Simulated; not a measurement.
**Quasiparticle gap of WTe2/WTe2 (multilayer of trigonal-prismatic sheets)**

Aim: the quasiparticle gap of WTe2/WTe2 (multilayer of trigonal-prismatic sheets), starting from PBEsol.

Calculated with an electronic-structure code; PBEsol, then G0W0 on it, plane waves, PAW.

**1. Set-up**

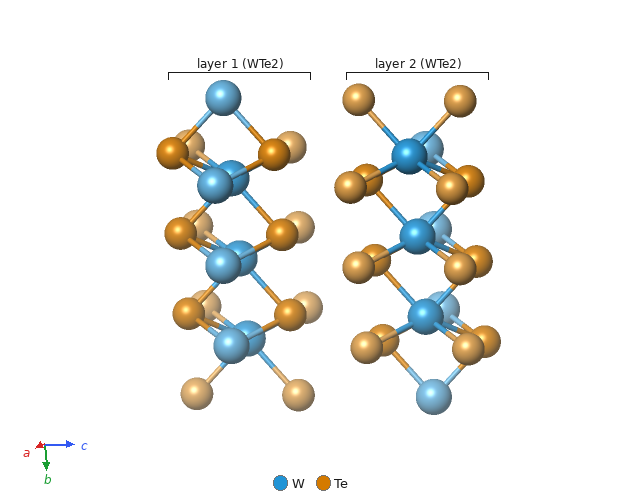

Start, viewed from the side, with the c axis across the page; tungsten blue, tellurium orange. 1×3×1 cells are drawn. Some periodic images of atoms are drawn too.

The cell holds 6 atoms: 2 W and 4 Te. Its edges and angles: a = 3.443 Å, b = 3.443 Å, c = 43.900 Å, α = 90.0°, β = 90.0°, γ = 120.0°. Regions: layer 1 (WTe2), 3 atoms (1 W and 2 Te); layer 2 (WTe2), 3 atoms (1 W and 2 Te). Vacuum lies along c.

The structure was relaxed with PBEsol-D3(BJ). The runs that relaxed it are not among those shown. Spin-orbit coupling is left out unless a step names it. The default PAW set here is soft_2. Its files were made with PBE. The Coulomb interaction is cut off across the vacuum.

**2. Bands along the symmetry lines**

The cheap functional maps the bands first; the places of the edges decide which points the dearer methods must see.

This step: DFT, PBEsol, plane waves, PAW.

input.yaml reads:

```yaml
crystal:
  lattice:
    - [3.4430240808, 0.0, 0.0]
    - [-1.7215120404, 2.9817463198, 0.0]
    - [0.0, 0.0, 43.9]
  atoms:
    - { symbol: W, position: [0.3333333333, 0.6666666667, 0.4237814012] }
    - { symbol: Te, position: [0.6666666667, 0.3333333333, 0.4653932267] }
    - { symbol: Te, position: [0.6666666667, 0.3333333333, 0.3822374174] }
    - { symbol: W, position: [0.6666666667, 0.3333333333, 0.5762185988] }
    - { symbol: Te, position: [0.3333333333, 0.6666666667, 0.6177625826] }
    - { symbol: Te, position: [0.3333333333, 0.6666666667, 0.5346067733] }
  periodic: [true, true, false]
kpoints:
  mp_grid: { grid: [6, 6, 1] }
  band_path:
    path:
      - [0, 0, 0]
      - [0.5, 0, 0]
      - [0.3333333333333, 0.3333333333333, 0]
      - [0, 0, 0]
    npoints: 10
hamiltonian:
  xc: pbesol
scf:
  occupations: { method: fermi_dirac, width: 0.02 }
  n_extra_bands: 6
output:
  eigenvalues: true
  write_density: true
  write_potential: true
  elf: true
  volumetric_format: npy
```

Started as:

```sh
> dft run input.yaml --threads 3 --pin off --max-ram 92160MiB --backend cuda --events-out ev --progress --plain --runs-dir out --devices 1 --max-vram 13GiB
```

Numbers of over 12 decimals in the logs are rounded to 6 here.

The log of the run:

```text
scf.n_extra_bands = 6 over 46 filled bands (N_el = 92.0): the run solves 52 bands
GPUs: using 1 of 1 available (devices: 1).
Engine: dft, x86_64-unknown-linux-gnu
Pseudopotentials: kind: paw
Pseudopotential: W, paw, valence charge 14, recommended cutoff 420 eV (normal), W.paw
Pseudopotential: Te, paw, valence charge 16, recommended cutoff 420 eV (normal), Te.paw
Functional definition: PBEsol
  exchange = pbesol_x
  correlation = pbesol_c
device memory: the entry about to start is reckoned to put 5.9 GiB on a device that reports 32.1 GiB free (of which the cap on the GPU budget leaves the run 13.0 GiB)
GPU FFT provider: cuFFT
GPU libraries: cuBLAS 13.8.2, cuFFT 12.4.0, cuSOLVER 12.3.4
Crystal: 6 atoms, lattice volume = 450.687 Å³
Basis set: ecut = 420 eV, 8739 PW (Γ)
Bands: 52, of which v1, the nominal top of the filled ones, is band 46 counted from 1 (45 counted from 0)
Symmetry: 12 space group operations
Space group: P-3m1 (ITA 164), of the structure as read, at distance tolerance 7.7e-5 Å
k-points: 7 of 36
Non-local potential: W, projectors of the file, l = 0: 3, l = 1: 2, l = 2: 2, l = 3: 1
Non-local potential: Te, projectors of the file, l = 0: 2, l = 1: 2, l = 2: 2, l = 3: 2
PAW form: soft (Blöchl's): semilocal exchange-correlation on the pseudo side does not see the compensation charge
PAW frozen core: W, regenerated for the run's functional, and the local potential with it (the file was generated under x = pbe(κ = 0.804, μ = 0.219515), c = pbe(β = 0.066725))
PAW frozen core: Te, regenerated for the run's functional, and the local potential with it (the file was generated under x = pbe(κ = 0.804, μ = 0.219515), c = pbe(β = 0.066725))
PAW one-centre angular grid: W, 590 points (default); XC on 64 Gauss nodes
PAW one-centre angular grid: Te, 590 points (default); XC on 64 Gauss nodes
Initial density: superposition of atomic densities (neutral atoms: chi_scale 0, normalization atom), corrected by the library's trained network
Initial wavefunctions: pseudopotential atomic-orbital guess
GPU buffer pool allocated for 172800 grid points (all kernels)
GPU transforms: local potential and band sums: pruned to the plane-wave sphere, on 24×24×300
Functional: x = pbesol(κ = 0.804, μ = 0.123457), c = pbesol(β = 0.046)
SCF iter   1: F=—  HF=-48119.561796 eV  |F-HF|=—  |Δ(HF+E_count)|=         —  Δρ=2.82e-3  dr2=5.34e-2  ethr=1.77e-3  ⟨swp⟩=14.4  Hψ=2187  notcnv=0
preconditioner: auto → Resta (q_TF=auto, 2.094 Å⁻¹)  ε∞=3.2  [insulator: Δε(μ)=0.896 eV  Ē_g=7.034 eV  σ=0.020 eV  W_gap=1.00  n_scr=28 (ndim 8)  ℏωp=10.5 eV  f_vac=0.675  D(μ)=0.00/eV (n_scr^D=0)  ε∞_Penn≈3.2  vacuum switching on, ρ_ref=3.6e-3 e/Å³]
SCF iter   2: F=—  HF=-48119.561837 eV  |F-HF|=—  |Δ(HF+E_count)|=   4.10e-5  Δρ=1.61e-3  dr2=5.77e-2  ethr=5.81e-5  ⟨swp⟩=4.9  Hψ=852  notcnv=0  defer=10
SCF iter   3: F=—  HF=-48119.559909 eV  |F-HF|=—  |Δ(HF+E_count)|=   1.93e-3  Δρ=1.06e-3  dr2=1.10e-2  ethr=5.81e-5  ⟨swp⟩=3.7  Hψ=562  notcnv=0  defer=10
SCF iter   4: F=—  HF=-48119.560690 eV  |F-HF|=—  |Δ(HF+E_count)|=   7.81e-4  Δρ=4.16e-4  dr2=1.39e-3  ethr=1.20e-5  ⟨swp⟩=2.6  Hψ=534  notcnv=0  defer=10
SCF iter   5: F=—  HF=-48119.561055 eV  |F-HF|=—  |Δ(HF+E_count)|=   3.65e-4  Δρ=1.55e-4  dr2=3.96e-4  ethr=1.51e-6  ⟨swp⟩=3.1  Hψ=611  notcnv=0  defer=10
SCF iter   6: F=—  HF=-48119.560675 eV  |F-HF|=—  |Δ(HF+E_count)|=   3.80e-4  Δρ=3.91e-5  dr2=1.45e-5  ethr=4.30e-7  ⟨swp⟩=3.0  Hψ=549  notcnv=0  defer=10
SCF iter   7: F=—  HF=-48119.561496 eV  |F-HF|=—  |Δ(HF+E_count)|=   8.21e-4  Δρ=1.65e-5  dr2=3.33e-6  ethr=1.58e-8  ⟨swp⟩=3.6  Hψ=825  notcnv=0  defer=10
SCF iter   8: F=—  HF=-48119.561498 eV  |F-HF|=—  |Δ(HF+E_count)|=   1.58e-6  Δρ=4.63e-6  dr2=2.42e-7  ethr=3.62e-9  ⟨swp⟩=3.0  Hψ=536  notcnv=0  defer=10
SCF iter   9: F=-48119.561498 eV  HF=-48119.561498 eV  |F-HF|=7.87e-9  |Δ(HF+E_count)|=   1.05e-7  Δρ=1.31e-6  dr2=2.10e-8  ethr=1.09e-10  ⟨swp⟩=14.4  Hψ=1410  notcnv=0
SCF 1 converged in 9 iterations: F = -48119.561498 eV  dr2 = 2.10e-8
  greatest PAW one-centre occupation: 1.000 electrons in one spin orbital (limit 2), on the W atom at site 3 (counted from 0), in its partial waves of l = 0
device memory: the entry about to start is reckoned to put 4.2 GiB on a device that reports 31.4 GiB free (of which the cap on the GPU budget leaves the run 13.0 GiB)
NSCF: frozen V_eff on 31 k-points
WARN: The output density's exchange-correlation potential varies sharply where the density is thin. Do not read a vacuum level from v_tot or v_xc, or from such a field of the output density. On a cell that repeats whose density bears no net charge and no dipole along the vacuum's axis use v_es (v_loc + v_h of the components); under efield.dipole_correction with no amplitude use v_es + v_field, which holds any externa [...]
SCF converged after 9 iterations
Free energy (F): -48119.561498 eV
Harris-Foulkes:  -48119.561498 eV  (|F-HF|=7.87e-9)
Internal energy: -48119.561498 eV  (E = F + TS)
E sigma→0 (E₀):  -48119.561498 eV
Fermi energy:    -4.098279 eV
--- Per-component energies (eV) ---
  E_band       = -2815.306782
  E_kinetic    = 1634.550509
  E_local      = -506008.591478  (includes V_loc(G=0)·N_el)
  E_nonlocal   = -1221.369819
  E_hartree    = 252729.588230
  E_xc         = -1027.878735
  E_vxc        = -899.298748  (∫ρ·V_xc dr)
  E_paw        = -35213.986920  (= ΣΔE_a)
  E_vpaw       = -1779.691128  (= ΣTr[D̂ρ^β])
  E_aug_tail   = -0.000874  (compensation charges beyond the density's cutoff)
  E_ewald      = 240986.184743
  E_core_change = 1.942845  (= ΣΔE_core)
  E_smearing   = -0.000000  (= −TS)
  E_closure    = -0.000000  (closes the sum)
  Σ components = -48119.561498   (vs F -48119.561498, Δ=0.00e0)
--- Band table (eV; the first three rows and the last of 7) ---
  k-point 0: bands = [... 42 lower, -5.4794, -5.4402, -5.4402, -4.5456, -1.4250 (-1.4250°), -1.4250 (-1.4250°), -1.2581, -1.2581, ... 2 higher]
  k-point 1: bands = [... 42 lower, -5.8926, -5.6688, -5.5846, -5.0369, -2.6090, -2.4371, -2.1561, -2.0159, ... 2 higher]
  k-point 2: bands = [... 42 lower, -6.0651, -5.8854, -5.4053, -5.2489, -3.1653, -2.8506, -2.6980, -2.4928, ... 2 higher]
  k-point 6: bands = [... 42 lower, -6.7023, -6.7023, -4.8969, -4.6204, -3.3309, -3.3309, -3.2083, -2.3940, ... 2 higher]
  ° read free of the cell's end (the report's vacuum.weakly_bound_levels)
```

Elapsed: 8.1 s, on 1 × NVIDIA H100 80GB HBM3 (shared by 6 runs) with 3 threads of AMD EPYC 7R13 (Zen 3), shared host; peak memory 1 GiB; 7.7 s of CPU time.

Reading the cycles: dr2 is the Hartree energy of the density residual (eV), the measure of convergence; HF is the Harris–Foulkes estimate of the energy, which meets the free energy F at convergence.

Numbers from this step:

```yaml
filled_bands: 46
gap: 0.8433 eV
valence_top_at: Γ
conduction_bottom_at: k = (0.200, 0.200, 0.000)
least_direct_gap: 1.290 eV
cell_height: 43.90 Å
thickness_between_outer_atoms: 10.34 Å
ionisation_potential_top_face: 4.546 eV
electron_affinity_top_face: 3.702 eV
```

The gap is indirect, with the least direct gap 0.45 eV higher.

The electronic bands at the labelled points (eV, zero at the top of the highest nominally filled band):

```
point  band 43  band 44  band 45  band 46  band 47  band 48  band 49  band 50
    Γ    -0.93    -0.89    -0.89     0.00     3.12     3.12     3.29     3.29
    M    -1.30    -1.24    -0.62    -0.34     1.87     1.88     1.90     2.22
    K    -2.16    -2.16    -0.35    -0.07     1.21     1.21     1.34     2.15
    Γ    -0.93    -0.89    -0.89     0.00     3.12     3.12     3.29     3.29
```

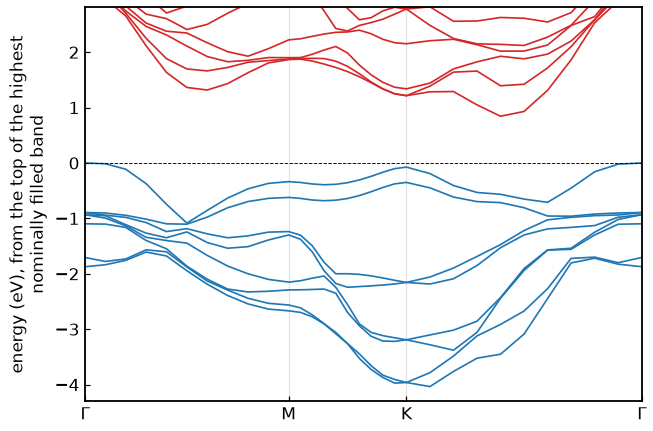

Electronic bands along the path; lines of filled and empty bands in two colours.

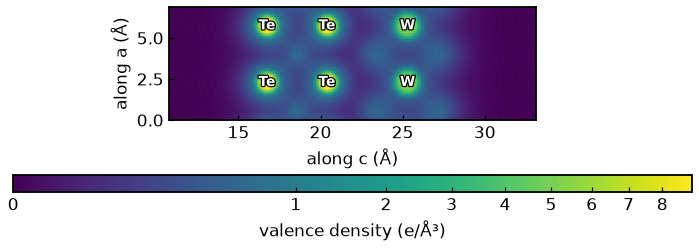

Valence density in the ca plane at fractional y = 0.333, with atoms of Te and W within 0.2 Å of it. It is the smooth field of the valence electrons, not physical close to the nuclei. The colour scale is stretched toward low values. The far vacuum is left out of the map.

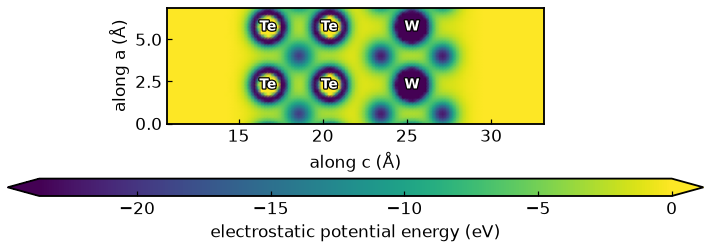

Electrostatic potential energy in the ca plane at fractional y = 0.333, with atoms of Te and W within 0.2 Å of it. With pseudopotentials it is smooth inside the atoms' cores, unlike the true potential. The far vacuum is left out of the map.

**3. G0W0 on the 9×9×1 mesh**

Now the one-shot GW correction: screening in the RPA, then the self-energy of the levels asked for.

This step: G0W0 on PBEsol, plane waves, PAW.

input.yaml, the sections that differ from step 2:

```yaml
kpoints:
  mp_grid: { grid: [9, 9, 1] }
scf:
  occupations: { method: fixed }
  convergence: { dr2_threshold: 1.0e-10 }
gw:
  n_empty_bands: 599
  ecut_chi: 70.0
  qp_bands: [v2, c2]
  qp_kpoints: band_edges
  screening: { model: contour_deformation }
# crystal, hamiltonian: as in step 2
# output: removed
```

The log of the run:

```text
GPUs: using 1 of 1 available (devices: 1).
[...]
GPU FFT provider: cuFFT
GPU libraries: cuBLAS 13.8.2, cuFFT 12.4.0, cuSOLVER 12.3.4
Crystal: 6 atoms, lattice volume = 450.687 Å³
Basis set: ecut = 420 eV, 8739 PW (Γ)
Bands: 56, of which v1, the nominal top of the filled ones, is band 46 counted from 1 (45 counted from 0)
Symmetry: 12 space group operations
[...]
k-points: 12 of 81
[...]
GPU buffer pool allocated for 172800 grid points (all kernels)
[...]
SCF iter   1: F=—  HF=-48119.566787 eV  |F-HF|=—  |Δ(HF+E_count)|=         —  Δρ=2.81e-3  dr2=5.21e-2  ethr=1.77e-3  ⟨swp⟩=7.0  Hψ=3074  notcnv=0  defer=87
[...]
SCF iter  13: F=-48119.566555 eV  HF=-48119.566555 eV  |F-HF|=3.64e-11  |Δ(HF+E_count)|=  1.75e-10  Δρ=1.84e-8  dr2=1.28e-11  ethr=1.00e-12  ⟨swp⟩=2.4  Hψ=1619  notcnv=0
SCF 1 converged in 13 iterations: F = -48119.566555 eV  dr2 = 1.28e-11
[...]
NSCF: frozen V_eff on 12 k-points
the band table was solved once the SCF had ended and its energy, with any forces and stress, was formed, with the checks that follow a solve (3583 applications of the Hamiltonian). They found nothing against the state; the energy, forces and stress were not computed again (output.eigenvalues in the input reference)
[...]
G₀W₀ screening: q 1/12
[... further progress lines ...]
[...]
SCF converged after 13 iterations
Free energy (F): -48119.566555 eV
[...]
Internal energy: -48119.566555 eV  (E = F + TS)
E sigma→0 (E₀):  -48119.566555 eV
Fermi energy:    -4.546095 eV
[...]
--- Band table (eV; the first three rows and the last of 12) ---
  k-point 0: bands = [... 42 lower, -5.4808, -5.4416, -5.4416, -4.5461, -1.4260 (-1.4260°), -1.4260 (-1.4260°), -1.2590 (-1.2590°), -1.2590 (-1.2590°), ... 6 higher]
  k-point 1: bands = [... 42 lower, -5.6982, -5.5442, -5.5062, -4.7024, -1.9896, -1.9277, -1.9114, -1.8139, ... 6 higher]
  k-point 2: bands = [... 42 lower, -5.8553, -5.7919, -5.7008, -5.4568, -3.0637, -2.7690, -2.2964, -2.2412, ... 6 higher]
  k-point 11: bands = [... 42 lower, -6.7032, -6.7032, -4.9003, -4.6239, -3.3328, -3.3328, -3.2095, -2.3953, ... 6 higher]
  ° read free of the cell's end (the report's vacuum.weakly_bound_levels)
--- G₀W₀: contour deformation, 7 samples at zero and on the imaginary axis and 2 off it, 81 q-points, 599 empty bands' worth ---
  eigenvalues of the whole cell's RPA ε∞ on this k-mesh (on a slab, of 1 + 4πα/V) = 1.2806, 6.5735, 6.5735; static W/v taken at q = 0 is 0.310151
  bands read: the sum over 645 bands ends inside a degenerate multiplet in 2 slots, whose members it reads at an even weight; the widest, k=0: bands 645 to 646 (counted from 1) at 1/2 each
  gw.qp_kpoints: band_edges: 10 of 12 stored k-points solved, in 1 pass; an edge of the gap read off the rows below is read off those points alone
    valence top: of the k-points left out ik 5 came nearest to being solved in a further pass, in band 46 (counted from 1, as in the quasiparticle table): it holds the edge there only if its correction is more favourable than any solved in that band by at least 0.552 eV; those differ by 0.165 eV
    conduction bottom: of the k-points left out ik 2 came nearest to being solved in a further pass, in band 47 (counted from 1, as in the quasiparticle table): it holds the edge there only if its correction is more favourable than any solved in that band by at least 0.522 eV; those differ by 0.111 eV
    ik  band        ε_KS         Σx   Σc(E_QP)       V_xc       Z   E_QP_lin       E_QP  E_QP is
     0    45     -5.4416   -19.7532     0.9771   -18.8659  0.7368    -5.3520    -5.3517  root
     0    46     -4.5461   -18.1080     0.4611   -17.6997  0.7459    -4.4933    -4.4932  root
     0    47     -1.4260   -12.7838    -3.7983   -17.0661  0.7346    -0.9339    -0.9419  root
     0    48     -1.4260   -12.7838    -3.7983   -17.0661  0.7346    -0.9339    -0.9419  root
     1    45     -5.5062   -17.9168     1.0933   -16.7675  0.7367    -5.5624    -5.5622  root
     1    46     -4.7024   -17.9149     0.6154   -17.3185  0.7486    -4.6834    -4.6834  root
     1    47     -1.9896   -12.4661    -3.7810   -16.7109  0.7333    -1.5160    -1.5258  root
     1    48     -1.9277   -12.7498    -3.7639   -17.0369  0.7410    -1.3946    -1.4045  root
     3    45     -5.4072   -17.7313     1.1674   -16.4917  0.7414    -5.4795    -5.4794  root
     3    46     -5.2510   -17.9830     1.0512   -16.8904  0.7420    -5.2924    -5.2924  root
     3    47     -3.1671   -13.4400    -3.7012   -17.6133  0.7344    -2.6887    -2.6950  root
     3    48     -2.8521   -13.2465    -3.8091   -17.5322  0.7312    -2.3678    -2.3755  root
     4    45     -5.1901   -16.7426     1.1119   -15.4959  0.7538    -5.3253    -5.3249  root
     4    46     -4.9232   -17.0026     0.9866   -15.9147  0.7563    -5.0246    -5.0244  root
     4    47     -2.7571   -13.4383    -3.9888   -17.9132  0.7266    -2.2623    -2.2710  root
     4    48     -2.7058   -15.9626    -4.1147   -20.6452  0.7109    -2.1258    -2.1379  root
     6    45     -5.3722   -18.4519     1.0037   -17.4609  0.7275    -5.3595    -5.3595  root
     6    46     -5.2385   -18.5367     0.9288   -17.6299  0.7318    -5.2165    -5.2165  root
     6    47     -3.5298   -13.0320    -3.2683   -16.7304  0.7449    -3.0954    -3.0997  root
     6    48     -3.0780   -13.0679    -3.5244   -17.0550  0.7389    -2.6092    -2.6153  root
     7    45     -5.2353   -17.2436     0.8820   -16.3156  0.7371    -5.2814    -5.2813  root
     7    46     -5.0678   -17.4794     0.8229   -16.6285  0.7402    -5.0959    -5.0959  root
     7    47     -3.2869   -13.8390    -3.5550   -17.8680  0.7352    -2.8071    -2.8130  root
     7    48     -2.8454   -13.7700    -3.7625   -18.0160  0.7289    -2.3539    -2.3619  root
     8    45     -5.2286   -16.4289     0.8333   -15.5082  0.7406    -5.3162    -5.3160  root
     8    46     -4.9410   -17.0410     0.7138   -16.2867  0.7429    -4.9815    -4.9814  root
     8    47     -2.7828   -15.3966    -4.0457   -19.9835  0.7152    -2.2306    -2.2415  root
     8    48     -2.6745   -15.3452    -4.1411   -20.0254  0.7116    -2.1240    -2.1355  root
     9    45     -5.2529   -17.7905     0.7746   -17.0336  0.7279    -5.2352    -5.2352  root
     9    46     -5.0960   -17.9102     0.7101   -17.2258  0.7316    -5.0703    -5.0703  root
     9    47     -3.5877   -13.4374    -3.2466   -17.1165  0.7430    -3.1509    -3.1551  root
     9    48     -2.9920   -13.2979    -3.5513   -17.3064  0.7362    -2.5287    -2.5348  root
    10    45     -5.1413   -16.9878     0.5771   -16.4076  0.7312    -5.1444    -5.1444  root
    10    46     -4.8967   -17.4390     0.4256   -17.0506  0.7327    -4.8595    -4.8595  root
    10    47     -3.1428   -14.3018    -3.6336   -18.4212  0.7311    -2.6504    -2.6570  root
    10    48     -2.8958   -14.7535    -3.8691   -19.1384  0.7224    -2.3711    -2.3801  root
    11    45     -4.9003   -16.9728     0.3522   -16.6329  0.7326    -4.8880    -4.8880  root
    11    46     -4.6239   -17.5364     0.1732   -17.4267  0.7325    -4.5605    -4.5604  root
    11    47     -3.3328   -14.9959    -3.6664   -19.1973  0.7261    -2.7902    -2.7978  root
    11    48     -3.3328   -14.9959    -3.6664   -19.1973  0.7261    -2.7902    -2.7978  root
```

The job ended after 98 s (1 × NVIDIA H100 80GB HBM3 (shared by 6 runs) with 3 threads; peak memory 3.2 GiB; 2.8 min of CPU time).

Numbers from this step:

```
bands summed                                 : 645
plane waves in the screening matrix          : 629
q-points in the mesh                         : 81
G0W0 gap on the mesh                         : 1.338 eV
k of the valence top                         : 0, 0, 0
k of the conduction bottom                   : 0.2222, 0.2222, 0
starting gap on the mesh                     : 0.9584 eV
Z at the valence top                         : 0.7459
Z at the conduction bottom                   : 0.7430
least direct G0W0 gap on the computed points : 1.763 eV
```

The gap on the mesh goes from 0.96 eV to 1.34 eV, a correction of +0.38 eV. Between the two edge states, bare exchange in place of the xc potential would open the gap by 4.09 eV, and correlation takes back 3.71 eV. The start differs from the 0.84 eV found before because this mesh misses an edge.

Limits: finite bands, cutoff and mesh; coarse mesh for a sheet; no spin-orbit coupling. v1 is the top filled band, c1 the lowest empty one. The levels before and after the correction (eV, zero at the valence-band top of each column):

```
           conduction bottom  valence top
Kohn-Sham               0.96         0.00
     G0W0               1.34         0.00
```

```
                        level  occupation  energy (eV)
Kohn-Sham                Γ v2           2       -0.896
Kohn-Sham                Γ v1           2        0.000
Kohn-Sham             Γ c1-c2           0        3.120
Kohn-Sham  (0.222 0.222 0) v2           2       -0.707
Kohn-Sham  (0.222 0.222 0) v1           2       -0.550
Kohn-Sham  (0.222 0.222 0) c1           0        0.958
Kohn-Sham  (0.222 0.222 0) c2           0        1.554
     G0W0                Γ v2           2       -0.859
     G0W0                Γ v1           2        0.000
     G0W0             Γ c1-c2           0        3.551
     G0W0  (0.222 0.222 0) v2           2       -0.742
     G0W0  (0.222 0.222 0) v1           2       -0.577
     G0W0  (0.222 0.222 0) c1           0        1.338
     G0W0  (0.222 0.222 0) c2           0        1.958
```

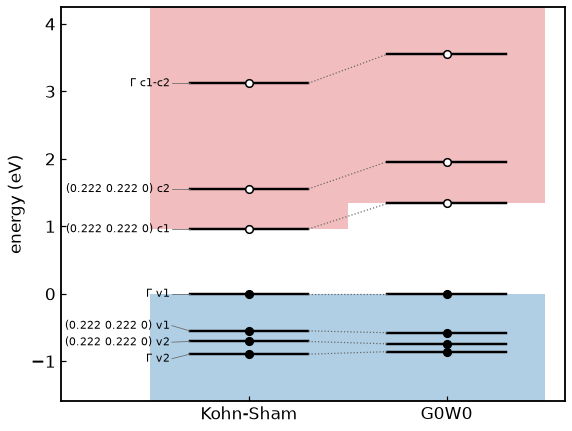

Levels before and after the correction. Shaded: valence and conduction bands. Filled marks are occupied levels, open marks empty ones.

The parts of the quasiparticle energy at the two band edges (eV; QP = start + Σx + Σc − Vxc):

```
 run               edge  start      Σx     Σc     Vxc     Z     QP
G0W0        valence top  -4.55  -18.11   0.46  -17.70  0.75  -4.49
G0W0  conduction bottom  -3.59  -13.44  -3.25  -17.12  0.74  -3.16
```

The mesh misses an edge: the PBEsol gap is 0.96 eV on it and 0.84 eV over path and its own mesh together. Taking the shift of +0.38 eV as rigid gives 1.22 eV for the zone.

[end of part 1 of 2]

[Paths, hosts, dates, memory and timing lines, banners, echoed tables and standing remarks are left out of the program output.]

[Logs are printed without paths, hosts, clocks, repeated set-up lines and the standing remarks that a program may print on its own settings, such as how far it seeks lower states.]

[Runs of the session that timed out or met a known fault of the program may be left out.]

[Cells called generated may have been cut or substituted from an entry of the Crystallography Open Database or the Materials Project.]

[Hosts, paths, dates, database ids (printed as entryN), source tags and the programs' standing remarks are cut or masked in the printed files.]
